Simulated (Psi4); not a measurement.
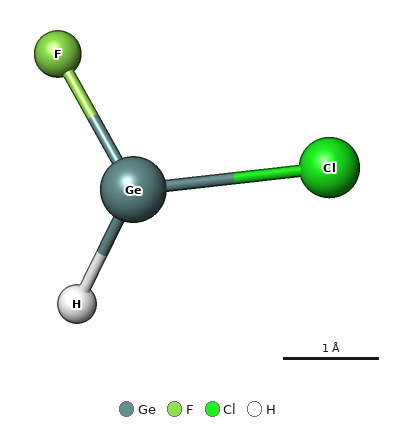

**Figure 1.** The input geometry (ball-and-stick view, seen on its broad side). Sticks mark near contacts. Bond lengths as drawn: Cl–Ge 2.11 Å, F–Ge 1.72 Å and Ge–H 1.52 Å.

## Single-point calculation, with input and output: GeHClF

The run: single-point calculation of GeHClF, multiplicity 2. Method and program: CAM-B3LYP/def2-SVP, UKS (Psi4 1.11).

### The input (job.py)
```python
import psi4

psi4.set_memory(1600000000)
psi4.set_num_threads(1)
psi4.set_output_file('run.log', False)

molecule = psi4.geometry("""
0 2
Ge     0.44805406     0.90310011     0.20352350
F      3.58292073     0.47961249    -0.52269825
Cl    -1.18599212     3.11445763    -2.69078103
H      0.22166487     2.13614641     2.78885781
units au
symmetry c1
""")

psi4.set_options({
    'reference': 'uks',
})

result, w = psi4.energy('cam-b3lyp/def2-SVP', return_wfn=True)
print('E =', round(result, 9))
```

Hardware: 1 thread of AMD EPYC (Zen 3), 192 GiB of memory available, shared host.

Launch command:
```bash
python job.py
```

### What the program printed
```
h
    h
    h

    -----------------------------------------------------------------------

    Memory:     1.5 GiB
    Threads:    1
                ecpint, einsums, f̶o̶r̶t̶e̶, gauxc, gcp, g̶d̶m̶a̶, geometric, g̶p̶u̶_̶d̶f̶c̶c̶,
                i̶n̶t̶e̶g̶r̶a̶t̶o̶r̶x̶x̶, i̶p̶i̶, libefp, m̶d̶i̶, m̶p̶2̶d̶, m̶r̶c̶c̶, ooo,
                o̶p̶e̶n̶f̶e̶r̶m̶i̶o̶n̶p̶s̶i̶4̶, pcmsolver, p̶s̶i̶4̶f̶o̶c̶k̶c̶i̶, p̶s̶i̶x̶a̶s̶,
                p̶y̶e̶i̶n̶s̶u̶m̶s̶, r̶e̶s̶p̶, s̶i̶m̶i̶n̶t̶, s̶n̶s̶m̶p̶2̶,
                v̶2̶r̶d̶m̶_̶c̶a̶s̶s̶c̶f̶

   => Loading Basis Set <=

    Name: DEF2-SVP
    Role: ORBITAL
    Keyword: BASIS

         ---------------------------------------------------------
                                   SCF
                              UKS Reference
                        1 Threads,   1525 MiB Core
         ---------------------------------------------------------

  ==> Geometry <==

    Molecular point group: c1
    Full point group: C1

    Geometry (in Bohr), charge = 0, multiplicity = 2:

       Center              X                  Y                   Z               Mass
    ------------   -----------------  -----------------  -----------------  -----------------
         GE          -0.016979391369    -0.547151193349     0.872034602648    73.921177761000
         F            3.117887278631    -0.970638813349     0.145812852648    18.998403162730
         CL          -1.651025571369     1.664206326651    -2.022269927352    34.968852682000
         H           -0.243368581369     0.685895106651     3.457368912648     1.007825032230

  Running in c1 symmetry.

  Rotational constants: A =      0.47102  B =      0.11891  C =      0.09645 [cm^-1]
  Rotational constants: A =  14120.77118  B =   3564.96415  C =   2891.39643 [MHz]
  Nuclear repulsion =  266.991833146906572

  Charge       = 0
  Multiplicity = 2
  Electrons    = 59
  Nalpha       = 30
  Nbeta        = 29

  ==> Algorithm <==

  SCF Algorithm Type is DF.
  DIIS enabled.
  MOM disabled.
  Fractional occupation disabled.
  Guess Type is SAD.
  Energy threshold   = 1.00e-06
  Density threshold  = 1.00e-06
  Integral threshold = 1.00e-12

  ==> Primary Basis <==

  Basis Set: DEF2-SVP
    Blend: DEF2-SVP
    Number of shells: 29
    Number of basis functions: 69
    Number of Cartesian functions: 74
    Spherical Harmonics?: true
    Max angular momentum: 2

  ==> DFT Potential <==

   => LibXC <=

    Version 7.1.2

   => Composite Functional: CAM-B3LYP <=

    CAM-B3LYP Hyb-GGA Exchange-Correlation Functional

    Deriv               =              1
    GGA                 =           TRUE
    Meta                =          FALSE

    Exchange Hybrid     =           TRUE
    MP2 Hybrid          =          FALSE

   => Exchange Functionals <=

    0.3500         Becke 88 [omega = 0.3300]
    0.4600   Short-range recipe for B88 functional - erf [omega = 0.3300]

   => Exact (HF) Exchange <=

    0.4600            HF,LR [omega = 0.3300]
    0.1900               HF

   => Correlation Functionals <=

    0.1900   Vosko, Wilk & Nusair (VWN5)
    0.8100   Lee, Yang & Parr

   => LibXC Density Thresholds  <==

    XC_HYB_GGA_XC_CAM_B3LYP:  1.00E-14

   => Molecular Quadrature <=

    Radial Scheme          =       TREUTLER
    Pruning Scheme         =           NONE
    Nuclear Scheme         =       TREUTLER

    Blocking Scheme        =         OCTREE
    BS radius alpha        =              1
    Pruning alpha          =              1
    Radial Points          =             75
    Spherical Points       =            302
    Total Points           =          86010
    Total Blocks           =            702
    Max Points             =            256
    Max Functions          =             68
    Weights Tolerance      =       1.00E-15

   => Loading Basis Set <=

    Name: (DEF2-SVP AUX)
    Role: JKFIT
    Keyword: DF_BASIS_SCF

  ==> Integral Setup <==

  DFHelper Memory: AOs need 0.054 GiB; user supplied 0.989 GiB.
  SCF_SUBTYPE=INCORE selected. In-core MEM_DF algorithm will be used.
  Using in-core AOs.

  ==> MemDFJK: Density-Fitted J/K Matrices <==

    J tasked:                   Yes
    K tasked:                   Yes
    wK tasked:                  Yes
    Omega:                3.300E-01
    Memory [MiB]:              1012
    Algorithm:                 Core
    Schwarz Cutoff:           1E-12
    Mask sparsity (%):       2.6465
    Fitting Condition:        1E-10

   => Auxiliary Basis Set <=

  Basis Set: (DEF2-SVP AUX)
    Blend: DEF2-UNIVERSAL-JKFIT
    Number of shells: 129
    Number of basis functions: 489
    Number of Cartesian functions: 639
    Spherical Harmonics?: true
    Max angular momentum: 5

  Cached 100.0% of DFT collocation blocks in 0.129 [GiB].

  Minimum eigenvalue in the overlap matrix is 2.3484080367E-02.
  Reciprocal condition number of the overlap matrix is 6.8805637480E-03.
    Using symmetric orthogonalization.

  ==> Pre-Iterations <==

  SCF Guess: Superposition of Atomic Densities via on-the-fly atomic UHF (no occupation information).

   -------------------------
    Irrep   Nso     Nmo
   -------------------------
     A         69      69
   -------------------------
    Total      69      69
   -------------------------

  ==> Iterations <==

                           Total Energy        Delta E     RMS |[F,P]|

   @DF-UKS iter SAD: -2633.73194173573938   -2.63373e+03   0.00000e+00
   @DF-UKS iter   1: -2636.05951637930002   -2.32757e+00   3.36744e-02 DIIS/ADIIS
   @DF-UKS iter   2: -2635.34999574291987    7.09521e-01   5.06486e-02 DIIS/ADIIS
   @DF-UKS iter   3: -2637.29158547858879   -1.94159e+00   2.18048e-03 DIIS/ADIIS
   @DF-UKS iter   4: -2637.29677269017020   -5.18721e-03   1.20236e-03 DIIS/ADIIS
   @DF-UKS iter   5: -2637.29926108619611   -2.48840e-03   1.84336e-04 DIIS/ADIIS
   @DF-UKS iter   6: -2637.29941768167510   -1.56595e-04   9.24919e-05 DIIS
   @DF-UKS iter   7: -2637.29945805937405   -4.03777e-05   2.11039e-05 DIIS
   @DF-UKS iter   8: -2637.29946556490859   -7.50553e-06   5.71954e-06 DIIS
   @DF-UKS iter   9: -2637.29946591313319   -3.48225e-07   1.67905e-06 DIIS
   @DF-UKS iter  10: -2637.29946593605519   -2.29220e-08   4.86641e-07 DIIS
  Energy and wave function converged.

  ==> Post-Iterations <==

   Electrons on quadrature grid:
      Nalpha   =   30.0000028709 ; deviation = 2.871e-06
      Nbeta    =   29.0000051148 ; deviation = 5.115e-06
      Ntotal   =   59.0000079857 ; deviation = 7.986e-06

   @Spin Contamination Metric:   2.710380270E-03
   @S^2 Expected:                7.500000000E-01
   @S^2 Observed:                7.527103803E-01
   @S   Expected:                5.000000000E-01
   @S   Observed:                5.000000000E-01

    Orbital Energies [Eh]
    ---------------------

    Alpha Occupied:

       1A   -398.828946     2A   -101.581262     3A    -49.888504
       4A    -44.425372     5A    -44.424251     6A    -44.423558
       7A    -24.746502     8A     -9.537415     9A     -7.305689
      10A     -7.298839    11A     -7.298060    12A     -6.352624
      13A     -4.529515    14A     -4.528082    15A     -4.524885
      16A     -1.364502    17A     -1.352866    18A     -1.349958
      19A     -1.348862    20A     -1.347914    21A     -1.211951
      22A     -0.915708    23A     -0.644961    24A     -0.521199
      25A     -0.506889    26A     -0.496326    27A     -0.446747
      28A     -0.411735    29A     -0.399966    30A     -0.293387

    Alpha Virtual:

      31A      0.049939    32A      0.051605    33A      0.111274
      34A      0.176599    35A      0.311302    36A      0.343945
      37A      0.384247    38A      0.411476    39A      0.430904
      40A      0.483166    41A      0.505001    42A      0.606331
      43A      0.677858    44A      0.770328    45A      0.843789
      46A      0.857648    47A      0.874885    48A      0.914413
      49A      0.982870    50A      1.026592    51A      1.036439
      52A      1.303610    53A      1.307159    54A      1.312254
      55A      1.386944    56A      1.608316    57A      1.635654
      58A      1.784000    59A      1.905869    60A      2.339645
      61A      2.422128    62A      2.447356    63A      2.488087
      64A      2.643760    65A      3.163609    66A      3.170339
      67A      3.197430    68A      3.217702    69A      3.562683

    Beta Occupied:

       1A   -398.827574     2A   -101.580280     3A    -49.887661
       4A    -44.423985     5A    -44.423430     6A    -44.422733
       7A    -24.743630     8A     -9.536443     9A     -7.303772
      10A     -7.297508    11A     -7.297124    12A     -6.350196
      13A     -4.527471    14A     -4.525191    15A     -4.522868
      16A     -1.362142    17A     -1.350558    18A     -1.346268
      19A     -1.345859    20A     -1.344964    21A     -1.205705
      22A     -0.909284    23A     -0.625187    24A     -0.506447
      25A     -0.500834    26A     -0.484473    27A     -0.432202
      28A     -0.402122    29A     -0.396464

    Beta Virtual:

      30A     -0.086945    31A      0.057745    32A      0.063944
      33A      0.132082    34A      0.182714    35A      0.314810
      36A      0.362117    37A      0.391351    38A      0.430096
      39A      0.443120    40A      0.507897    41A      0.525167
      42A      0.614628    43A      0.682195    44A      0.784065
      45A      0.849674    46A      0.860237    47A      0.882354
      48A      0.925533    49A      0.989999    50A      1.034739
      51A      1.039585    52A      1.306618    53A      1.311130
      54A      1.320571    55A      1.391798    56A      1.630185
      57A      1.654046    58A      1.789490    59A      1.922831
      60A      2.350274    61A      2.432472    62A      2.455117
      63A      2.496520    64A      2.654458    65A      3.167738
      66A      3.174395    67A      3.204266    68A      3.221453
      69A      3.568023

    Final Occupation by Irrep:
              A
    DOCC [    29 ]
    SOCC [     1 ]
    NA   [    30 ]
    NB   [    29 ]

  @DF-UKS Final Energy: -2637.29946593605519

   => Energetics <=

    Nuclear Repulsion Energy =            266.9918331469065720
    One-Electron Energy =               -4201.1738868799238844
    Two-Electron Energy =                1388.4377994054093506
    DFT Exchange-Correlation Energy =     -91.5552116084470811
    Empirical Dispersion Energy =           0.0000000000000000
    VV10 Nonlocal Energy =                  0.0000000000000000
    Total Energy =                      -2637.2994659360551850

  UHF NO Occupations:
  HONO-2 :   28  A 1.9996673
  HONO-1 :   29  A 1.9991901
  HONO-0 :   30  A 1.0000000
  LUNO+0 :   31  A 0.0008099
  LUNO+1 :   32  A 0.0003327
  LUNO+2 :   33  A 0.0001465
  LUNO+3 :   34  A 0.0000267

Computation Completed

Properties will be evaluated at   0.000000,   0.000000,   0.000000 [a0]

Properties computed using the SCF density matrix

 Multipole Moments:

 ------------------------------------------------------------------------------------
     Multipole            Electronic (a.u.)      Nuclear  (a.u.)        Total (a.u.)
 ------------------------------------------------------------------------------------

 L = 1.  Multiply by 2.5417464519 to convert [e a0] to [Debye]
 Dipole X            :          0.3423511           -0.7931583           -0.4508072
 Dipole Y            :         -2.8336912            2.7328152           -0.1008760
 Dipole Z            :          2.2822466           -1.7037969            0.5784497
 Magnitude           :                                                    0.7402751

 ------------------------------------------------------------------------------------

	total time  =          8 seconds =       0.13 minutes
```

### Standard output
```
E = -2637.299465936
```

### Results in brief

```csv
quantity,value
outcome,converged
total energy,−2637.299466 hartree
basis functions,69
⟨S²⟩,0.753
dipole moment,1.88 D
wall time,10 s
peak memory,0.39 GiB
```
